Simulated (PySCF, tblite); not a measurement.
**FGaH5N: dynamics, then NMR shifts and electronic excitations on frames**

Aim: move FGaH5N (`[NH3+][GaH2-][F]`) away from its starting geometry and see how NMR shifts and electronic excitations follow the geometry.

The runs use tblite 0.8.0 and PySCF 2.14.0, with density-fitted response routines of our own; the level of theory stands in each step. All values are computed, except where a source is named. Atoms are numbered from 0 throughout.

**1. Starting geometry**

8 atoms, charge 0, multiplicity 1; geometry from: GFN2-xTB.

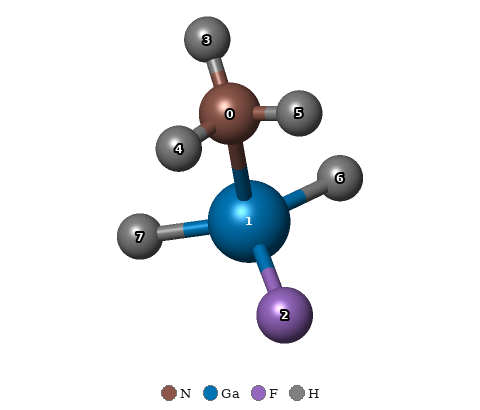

As it starts; nitrogen brown, gallium blue, fluorine purple, hydrogen grey, atoms numbered; sticks join atoms by distance.

**2. Thermal motion with GFN2-xTB**

What the job is given:

```
{"job": {"kind": "md", "xc": "GFN2-xTB", "basis": "xTB", "temperature": 600, "steps": 2000, "every": 50, "frames": 5}, "charge": 0, "multiplicity": 1}
N      1.044519     0.062366     0.102797
Ga    -1.107644    -0.245690    -0.025631
F     -1.231799     1.317376    -0.807252
H      1.666474    -0.627053     0.518196
H      1.339750     0.231947    -0.859339
H      1.155638     0.944955     0.603122
H     -1.583336    -0.246417     1.434620
H     -1.274546    -1.428072    -0.991078
```

With the program's defaults for keys left out, this is: GFN2-xTB Langevin dynamics, gas phase.

On the command line:

```bash
$ OMP_NUM_THREADS=1 python probes_run.py task.json out
```

This one command runs all jobs of the session in turn.

Output:

```text
t/fs     T/K      E/eV
    0.0   468.1   -312.06032
   25.0   315.5   -311.84267
   50.0   454.7   -311.74917
   75.0   500.0   -311.77878
  100.0   745.0   -311.85221
  125.0   436.2   -311.80867
  150.0   265.0   -311.83245
  175.0   234.6   -311.65225
  200.0   329.0   -311.82713
  225.0   391.4   -311.76440
  250.0   415.7   -311.70113
  275.0   574.4   -311.73572
  300.0   460.1   -311.53638
  325.0   473.2   -311.59101
  350.0   652.4   -311.69316
  375.0   614.8   -311.63233
  400.0   757.7   -311.65989
  425.0   801.7   -311.52795
  450.0   773.0   -311.46702
  475.0   908.7   -311.68951
  500.0   694.6   -311.58195
  525.0   485.4   -311.18126
  550.0   607.1   -311.51101
  575.0   422.5   -311.31092
  600.0   648.9   -311.51044
  625.0   497.4   -311.40590
  650.0   430.0   -311.65721
  675.0   444.5   -311.76452
  700.0   476.5   -311.73894
  725.0   569.3   -311.73883
  750.0   505.1   -311.54517
  775.0   612.8   -311.60849
  800.0   504.4   -311.45918
  825.0   551.8   -311.65012
  850.0   597.6   -311.59195
  875.0   504.7   -311.41768
  900.0   956.4   -311.66458
  925.0   682.1   -311.64071
  950.0   559.8   -311.57013
  975.0   713.1   -311.48061
 1000.0   660.7   -311.67982
```

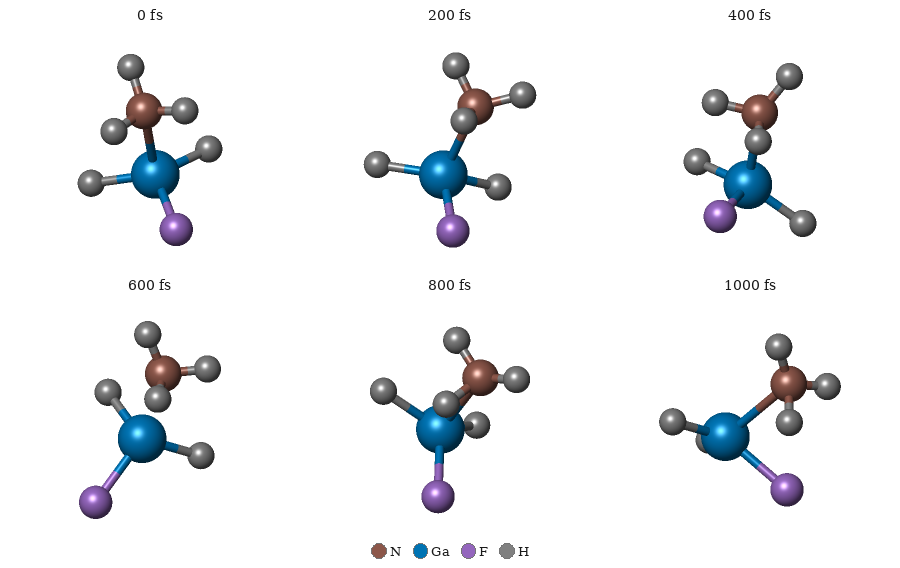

Frames of the run.

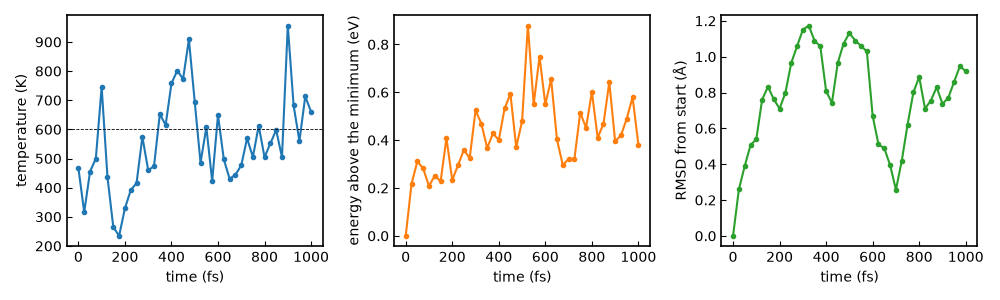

Temperature, potential energy and distance from the start.

Positions (Å) and forces (eV/Å) at 1000 fs:

```xyz
8

N    -0.856    0.127    0.138    0.201    0.301   -2.525
Ga   -2.160   -1.083   -1.175   -0.856   -0.317    0.355
F    -3.159    0.408   -0.958    0.122   -0.232   -0.290
H    -1.453    0.370    0.885   -0.184    0.376    1.323
H     0.142    0.001    0.286   -0.277    0.143    0.498
H    -0.989    0.902   -0.575    0.350   -0.799    0.938
H    -3.212   -2.288   -0.970    0.449    0.424    0.093
H    -1.004   -1.369   -2.124    0.195    0.104   -0.393
```

**3. NMR shieldings: 250 fs, PBE0/pcSseg-1**

What the job is given:

```
{"job": {"kind": "nmr", "xc": "PBE0", "basis": "pcSseg-1", "pop": false}, "charge": 0, "multiplicity": 1}
N      0.761300    -0.138200     0.746700
Ga    -0.893100    -0.663600    -0.595500
F     -0.783000     0.544300    -1.862100
H      0.933200     0.813900     1.236300
H      1.104100    -0.777100     1.516100
H      1.563500    -0.140700     0.091500
H     -2.240400    -0.739100     0.343100
H     -0.237600    -1.877200    -1.190300
```

Method: GIAO PBE0/pcSseg-1 NMR shielding, non-relativistic, gas phase.

Output:

```text
coarse grid: 30200 points
cycle   1  E = -2081.7381943975  dE = -6.605e-01  |g| = 1.111e+00  |ddm| = 2.375e+00
cycle   2  E = -2081.5139475162  dE =  2.242e-01  |g| = 1.661e+00  |ddm| = 1.497e+00
cycle   3  E = -2081.8578514995  dE = -3.439e-01  |g| = 2.416e-01  |ddm| = 1.107e+00
cycle   4  E = -2081.8659644269  dE = -8.113e-03  |g| = 7.023e-02  |ddm| = 1.582e-01
cycle   5  E = -2081.8664692524  dE = -5.048e-04  |g| = 9.780e-03  |ddm| = 3.897e-02
cycle   6  E = -2081.8664855412  dE = -1.629e-05  |g| = 4.056e-03  |ddm| = 8.415e-03
cycle   7  E = -2081.8664886438  dE = -3.103e-06  |g| = 7.251e-04  |ddm| = 2.657e-03
final grid: 62752 points
cycle   8  E = -2081.8665142268  dE = -5.935e-09  |g| = 9.837e-04  |ddm| = 1.260e-03
cycle   9  E = -2081.8665140734  dE =  1.533e-07  |g| = 1.382e-03  |ddm| = 1.424e-03
cycle  10  E = -2081.8665143845  dE = -3.110e-07  |g| = 7.335e-05  |ddm| = 8.177e-04
cycle  11  E = -2081.8665143852  dE = -7.376e-10  |g| = 2.030e-05  |ddm| = 5.039e-05
converged SCF energy = -2081.8665143852

GIAO shielding tensors (ppm)
atom      isotropic    diamagn.    paramagn.     s11        s22        s33       span
  0 N      231.330     313.785     -82.455    222.829    230.735    240.425     17.596
  1 Ga    1487.622    2636.621   -1148.999   1308.085   1488.079   1666.703    358.617
  2 F      376.980     477.418    -100.437    288.489    368.992    473.460    184.972
  3 H       28.126      27.669       0.457     22.444     23.613     38.321     15.877
  4 H       28.894      27.725       1.169     23.067     24.203     39.411     16.344
  5 H       29.260      29.657      -0.398     22.879     26.469     38.431     15.552
  6 H       25.868      26.424      -0.557     20.429     21.553     35.622     15.193
  7 H       27.405      28.911      -1.506     20.813     22.232     39.170     18.357
```

Wall time 6.8 s (1 thread of Arm Neoverse V2, shared host); peak memory 0.45 GiB.

Shifts follow as δ = σ(reference) − σ, with reference shieldings (ppm) from runs at the same level and on the same kind of geometry: ¹H TMS 31.72, ¹⁹F CFCl3 170.9, ¹⁵N NH3 267.7. The references are single molecules in the gas phase, so shifts against H2O, NH3, PH3, H3PO4 or CFCl3 are not on the usual liquid scales and can be off by tens of ppm. Each atom is listed at this fixed geometry, with no averaging over motion; a spectrum would average atoms that exchange fast.

| atoms | environment | σ (ppm) | δ (ppm) |
| --- | --- | --- | --- |
| H6 | hydrogen on a Ga bonded to F, N | 25.87 | 5.85 |
| H7 | hydrogen on a Ga bonded to F, N | 27.40 | 4.31 |
| H3 | hydrogen on a donor nitrogen of a Lewis adduct | 28.13 | 3.59 |
| H4 | hydrogen on a donor nitrogen of a Lewis adduct | 28.89 | 2.82 |
| H5 | hydrogen on a donor nitrogen of a Lewis adduct | 29.26 | 2.46 |
| N0 | donor nitrogen of a Lewis adduct | 231.3 | 36.4 |
| Ga1 | Ga bonded to F, N, 2 H | 1488 | – |
| F2 | fluorine bonded to Ga | 377.0 | -206.0 |

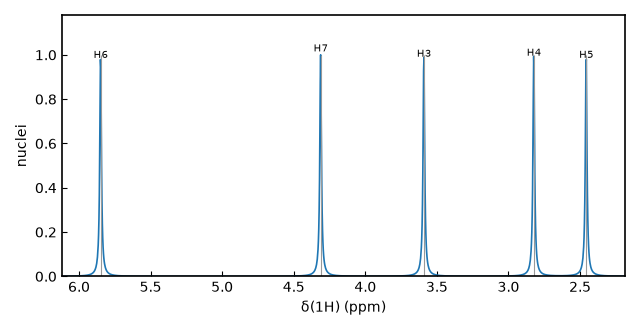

¹H lines at the computed shifts, without couplings. Lines are broadened to a width of 0.01 ppm (Lorentzian).

The fields below are evaluated on a grid from the run's orbitals.

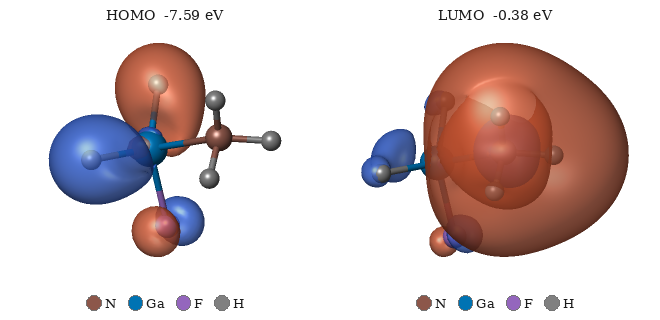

Frontier orbitals at PBE0/pcSseg-1; each surface holds 70 % of the orbital's density, blue and red mark the sign.

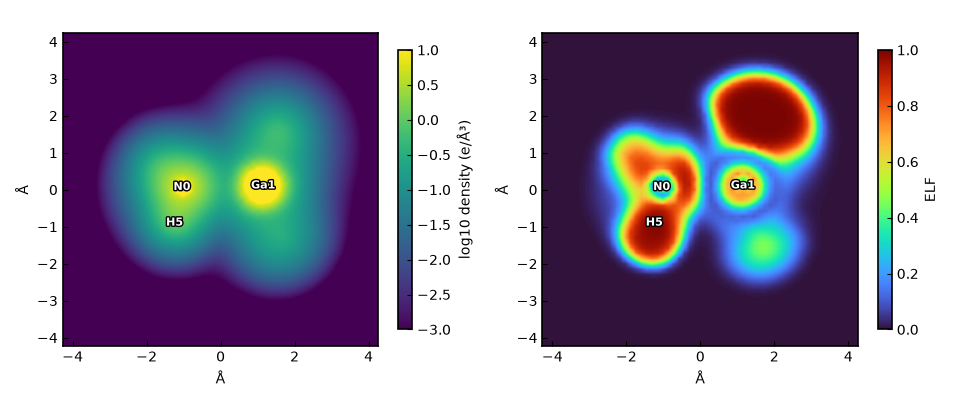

Density (left) and ELF (right) in a plane through or near 3 of the atoms.

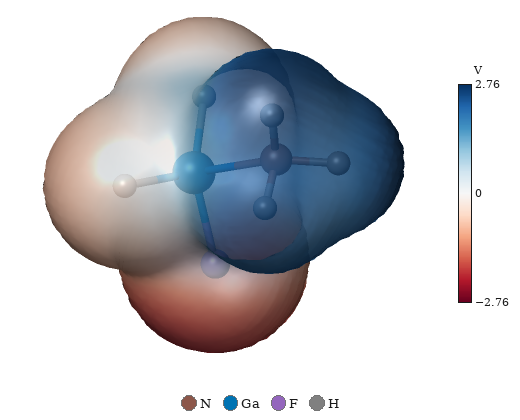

The potential that a unit positive charge feels on the 0.002 e/bohr³ surface, from -2.10 V near F2 to 2.76 V near H4.

**4. TDDFT and polarisability: 250 fs, PBE0/def2-SVPD**

Settings changed since step 3:

```diff
@@ -1,2 +1,2 @@
-{"job": {"kind": "nmr", "xc": "PBE0", "basis": "pcSseg-1", "pop": false}, "charge": 0, "multiplicity": 1}
+{"job": {"kind": "uv", "xc": "PBE0", "basis": "def2-SVPD", "nstates": 5, "ntriplets": 0}, "charge": 0, "multiplicity": 1}
 N      0.761300    -0.138200     0.746700
```

With the program's defaults for keys left out, this is: TDDFT PBE0/def2-SVPD, vertical, gas phase, core orbitals frozen in the response.

Output:

```text
coarse grid: 30200 points
cycle   1  E = -2081.6399375406  dE = -6.330e-01  |g| = 7.329e-01  |ddm| = 2.962e+00
cycle   2  E = -2081.4568988785  dE =  1.830e-01  |g| = 1.312e+00  |ddm| = 1.408e+00
cycle   3  E = -2081.7269999400  dE = -2.701e-01  |g| = 1.304e-01  |ddm| = 9.307e-01
cycle   4  E = -2081.7293763180  dE = -2.376e-03  |g| = 4.327e-02  |ddm| = 1.262e-01
cycle   5  E = -2081.7296317387  dE = -2.554e-04  |g| = 7.271e-03  |ddm| = 3.599e-02
cycle   6  E = -2081.7296429731  dE = -1.123e-05  |g| = 3.086e-03  |ddm| = 9.362e-03
cycle   7  E = -2081.7296448140  dE = -1.841e-06  |g| = 4.614e-04  |ddm| = 2.673e-03
final grid: 62752 points
cycle   8  E = -2081.7296597295  dE = -5.052e-08  |g| = 6.093e-04  |ddm| = 4.253e-03
cycle   9  E = -2081.7296596692  dE =  6.032e-08  |g| = 8.373e-04  |ddm| = 1.179e-03
cycle  10  E = -2081.7296597973  dE = -1.281e-07  |g| = 4.142e-05  |ddm| = 6.455e-04
cycle  11  E = -2081.7296597976  dE = -2.601e-10  |g| = 1.619e-05  |ddm| = 4.762e-05
converged SCF energy = -2081.7296597976

Static polarisability (au): isotropic 44.064, principal 40.235 44.471 47.486

Singlet excitations
state   eV       nm        f      main configurations
  1   5.9025    210.1   0.00193   H->L 0.99
  2   7.1837    172.6   0.00268   H->L+2 0.49, H->L+1 0.48
  3   7.3870    167.8   0.13431   H-1->L 0.97
  4   7.3959    167.6   0.09236   H->L+1 0.48, H->L+2 0.47
  5   7.9810    155.3   0.12643   H->L+4 0.83, H->L+3 0.08
```

Run time: 8.4 s. Hardware: 1 thread of Arm Neoverse V2, shared host; peak memory 0.52 GiB.

Frontier orbitals and where they lie:

| orbital | eV | atoms |
| --- | --- | --- |
| HOMO−3 | -10.12 | F2 85 %, Ga1 9 % |
| HOMO−2 | -10.00 | F2 85 %, Ga1 9 % |
| HOMO−1 | -9.10 | F2 30 %, Ga1 28 %, H6 16 % |
| HOMO | -7.63 | Ga1 36 %, H6 25 %, H7 24 % |
| LUMO | -0.71 | Ga1 26 %, H3 18 %, N0 18 % |
| LUMO+1 | 0.92 | Ga1 62 %, H7 9 %, H6 8 % |
| LUMO+2 | 0.95 | Ga1 48 %, H6 16 %, H7 10 % |

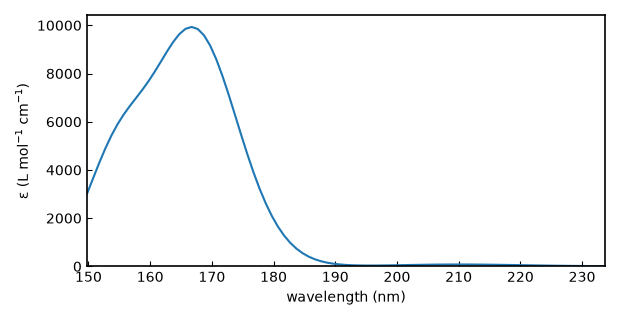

Absorption spectrum: each of the 5 states is a Gaussian band of 0.4 eV half-width at 1/e. Beyond the last state computed it falls off for lack of states.

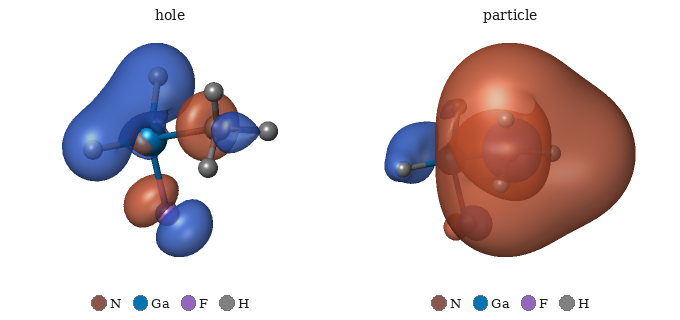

Leading natural transition orbitals of singlet state 3: the electron leaves the hole (left) for the particle orbital (right).

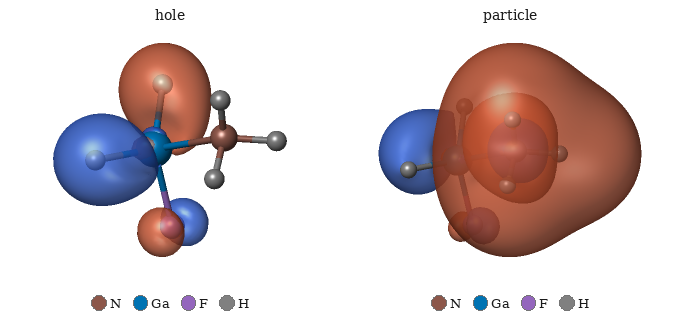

Leading natural transition orbitals of singlet state 1: the electron leaves the hole (left) for the particle orbital (right).

Ground-state properties from the same run:

| property | computed |
| --- | --- |
| dipole moment (D) | 6.37 |
| polarisability (Å³) | 6.53 |
| HOMO–LUMO gap (eV) | 6.92 |
| −ε(HOMO) (eV) | 7.63 |

**5. Nuclear shieldings: 425 fs, PBE0/pcSseg-1**

What the job is given:

```
{"job": {"kind": "nmr", "xc": "PBE0", "basis": "pcSseg-1", "pop": false}, "charge": 0, "multiplicity": 1}
N      0.910700    -0.198000    -0.175200
Ga    -1.261400    -0.615300    -0.685800
F     -0.633700     0.066600    -2.221400
H      1.287500    -1.025200    -0.616500
H      1.240000     0.536900    -0.851200
H      0.935800    -0.009400     0.791400
H     -2.297400     0.101200     0.067600
H     -1.522200    -2.022100    -1.053400
```

With the program's defaults for keys left out, this is: GIAO PBE0/pcSseg-1 NMR shielding, non-relativistic, gas phase.

Output:

```text
coarse grid: 30200 points
cycle   1  E = -2081.7177199645  dE = -5.471e-01  |g| = 1.138e+00  |ddm| = 2.401e+00
cycle   2  E = -2081.4759022299  dE =  2.418e-01  |g| = 1.708e+00  |ddm| = 1.593e+00
cycle   3  E = -2081.8442665655  dE = -3.684e-01  |g| = 2.410e-01  |ddm| = 1.193e+00
cycle   4  E = -2081.8522118279  dE = -7.945e-03  |g| = 7.428e-02  |ddm| = 1.633e-01
cycle   5  E = -2081.8527915170  dE = -5.797e-04  |g| = 1.017e-02  |ddm| = 4.157e-02
cycle   6  E = -2081.8528100694  dE = -1.855e-05  |g| = 4.417e-03  |ddm| = 9.546e-03
cycle   7  E = -2081.8528137034  dE = -3.634e-06  |g| = 6.298e-04  |ddm| = 2.744e-03
final grid: 62752 points
cycle   8  E = -2081.8527949840  dE = -5.187e-08  |g| = 7.956e-04  |ddm| = 1.192e-03
cycle   9  E = -2081.8527949031  dE =  8.096e-08  |g| = 1.101e-03  |ddm| = 1.075e-03
cycle  10  E = -2081.8527950709  dE = -1.678e-07  |g| = 7.475e-05  |ddm| = 6.377e-04
cycle  11  E = -2081.8527950716  dE = -7.431e-10  |g| = 1.515e-05  |ddm| = 4.655e-05
converged SCF energy = -2081.8527950716

GIAO shielding tensors (ppm)
atom      isotropic    diamagn.    paramagn.     s11        s22        s33       span
  0 N      234.837     316.595     -81.758    192.941    233.667    277.904     84.963
  1 Ga    1396.357    2636.012   -1239.655   1184.932   1306.312   1697.827    512.895
  2 F      366.122     478.441    -112.318    257.625    344.127    496.616    238.991
  3 H       28.756      29.687      -0.931     22.774     26.007     37.487     14.713
  4 H       28.553      28.759      -0.206     22.748     25.158     37.754     15.006
  5 H       29.673      30.814      -1.141     22.553     25.503     40.964     18.411
  6 H       27.257      28.978      -1.721     20.474     21.381     39.917     19.443
  7 H       27.307      29.194      -1.888     20.895     21.238     39.787     18.892
```

Run time: 4.2 s. Hardware: 1 thread of Arm Neoverse V2, shared host; peak memory 0.47 GiB.

This run: σ N0 234.8, Ga1 1396, F2 366.1, H6 27.26, H7 27.31 ppm.

**6. Ultraviolet spectrum: 425 fs, PBE0/def2-SVPD**

Settings changed since step 5:

```diff
@@ -1,2 +1,2 @@
-{"job": {"kind": "nmr", "xc": "PBE0", "basis": "pcSseg-1", "pop": false}, "charge": 0, "multiplicity": 1}
+{"job": {"kind": "uv", "xc": "PBE0", "basis": "def2-SVPD", "nstates": 5, "ntriplets": 0}, "charge": 0, "multiplicity": 1}
 N      0.910700    -0.198000    -0.175200
```

With the program's defaults for keys left out, this is: TDDFT PBE0/def2-SVPD, vertical, gas phase, core orbitals frozen in the response.

Output:

```text
coarse grid: 30200 points
cycle   1  E = -2081.6216525101  dE = -5.226e-01  |g| = 7.648e-01  |ddm| = 3.015e+00
cycle   2  E = -2081.4166888516  dE =  2.050e-01  |g| = 1.373e+00  |ddm| = 1.841e+00
cycle   3  E = -2081.7149113721  dE = -2.982e-01  |g| = 1.380e-01  |ddm| = 1.371e+00
cycle   4  E = -2081.7175064957  dE = -2.595e-03  |g| = 4.732e-02  |ddm| = 1.325e-01
cycle   5  E = -2081.7178201801  dE = -3.137e-04  |g| = 6.515e-03  |ddm| = 4.243e-02
cycle   6  E = -2081.7178306672  dE = -1.049e-05  |g| = 2.897e-03  |ddm| = 1.014e-02
cycle   7  E = -2081.7178322256  dE = -1.558e-06  |g| = 3.898e-04  |ddm| = 2.771e-03
final grid: 62752 points
cycle   8  E = -2081.7177910445  dE = -7.315e-08  |g| = 4.436e-04  |ddm| = 2.883e-03
cycle   9  E = -2081.7177910189  dE =  2.558e-08  |g| = 5.910e-04  |ddm| = 7.985e-04
cycle  10  E = -2081.7177910772  dE = -5.828e-08  |g| = 3.956e-05  |ddm| = 5.011e-04
cycle  11  E = -2081.7177910774  dE = -2.328e-10  |g| = 1.384e-05  |ddm| = 3.708e-05
converged SCF energy = -2081.7177910774

Static polarisability (au): isotropic 41.745, principal 37.379 40.584 47.273

Singlet excitations
state   eV       nm        f      main configurations
  1   5.9854    207.1   0.00125   H->L 0.95
  2   6.8975    179.8   0.03246   H->L+1 0.94
  3   7.1767    172.8   0.12450   H-1->L 0.97
  4   7.5642    163.9   0.03568   H->L+2 0.96
  5   7.9828    155.3   0.00275   H-1->L+1 0.82, H-2->L 0.12
```

It took 6.1 s on 1 thread of Arm Neoverse V2, shared host; peak memory 0.52 GiB.

Key values: HOMO -7.79 eV, LUMO -0.60 eV; lowest singlet 5.99 eV.

**7. NMR shieldings: 625 fs, PBE0/pcSseg-1**

What the job is given:

```
{"job": {"kind": "nmr", "xc": "PBE0", "basis": "pcSseg-1", "pop": false}, "charge": 0, "multiplicity": 1}
N      0.449200     0.203600    -0.472700
Ga    -1.606300    -0.737100    -1.053300
F     -1.769000    -0.288700    -2.739100
H      1.363900    -0.106200    -0.169300
H      0.710100     0.628900    -1.438800
H      0.134400     0.976000     0.143800
H     -1.870000     0.144000     0.180400
H     -1.182300    -2.164900    -1.471300
```

Method: GIAO PBE0/pcSseg-1 NMR shielding, non-relativistic, gas phase.

Output:

```text
coarse grid: 30200 points
cycle   1  E = -2081.7136062178  dE = -6.283e-01  |g| = 1.138e+00  |ddm| = 2.374e+00
cycle   2  E = -2081.4461880696  dE =  2.674e-01  |g| = 1.749e+00  |ddm| = 1.585e+00
cycle   3  E = -2081.8396033040  dE = -3.934e-01  |g| = 2.627e-01  |ddm| = 1.185e+00
cycle   4  E = -2081.8491614263  dE = -9.558e-03  |g| = 7.351e-02  |ddm| = 1.717e-01
cycle   5  E = -2081.8497385257  dE = -5.771e-04  |g| = 1.089e-02  |ddm| = 4.320e-02
cycle   6  E = -2081.8497589379  dE = -2.041e-05  |g| = 4.727e-03  |ddm| = 9.241e-03
cycle   7  E = -2081.8497630564  dE = -4.119e-06  |g| = 7.697e-04  |ddm| = 3.168e-03
final grid: 62752 points
cycle   8  E = -2081.8497098069  dE =  2.482e-08  |g| = 1.014e-03  |ddm| = 1.289e-03
cycle   9  E = -2081.8497096556  dE =  1.513e-07  |g| = 1.431e-03  |ddm| = 1.433e-03
cycle  10  E = -2081.8497099608  dE = -3.052e-07  |g| = 9.541e-05  |ddm| = 8.243e-04
cycle  11  E = -2081.8497099620  dE = -1.176e-09  |g| = 2.054e-05  |ddm| = 5.972e-05
cycle  12  E = -2081.8497099620  dE = -5.457e-11  |g| = 2.169e-06  |ddm| = 1.220e-05
converged SCF energy = -2081.8497099620

GIAO shielding tensors (ppm)
atom      isotropic    diamagn.    paramagn.     s11        s22        s33       span
  0 N      222.643     313.840     -91.196    214.416    221.027    232.488     18.072
  1 Ga    1503.865    2637.303   -1133.438   1278.087   1498.938   1734.570    456.483
  2 F      331.618     476.990    -145.372    194.978    344.037    455.839    260.861
  3 H       29.856      30.713      -0.857     24.438     24.614     40.516     16.078
  4 H       28.300      27.700       0.600     22.863     26.086     35.953     13.090
  5 H       29.202      30.092      -0.890     23.004     26.664     37.938     14.934
  6 H       26.042      28.017      -1.975     17.840     24.333     35.952     18.111
  7 H       26.167      27.847      -1.680     19.647     21.526     37.327     17.679
```

Wall time 4.4 s (1 thread of Arm Neoverse V2, shared host); peak memory 0.47 GiB.

This run: σ N0 222.6, Ga1 1504, F2 331.6, H6 26.04, H7 26.17 ppm.

(Part 1 of 2 ends here.)
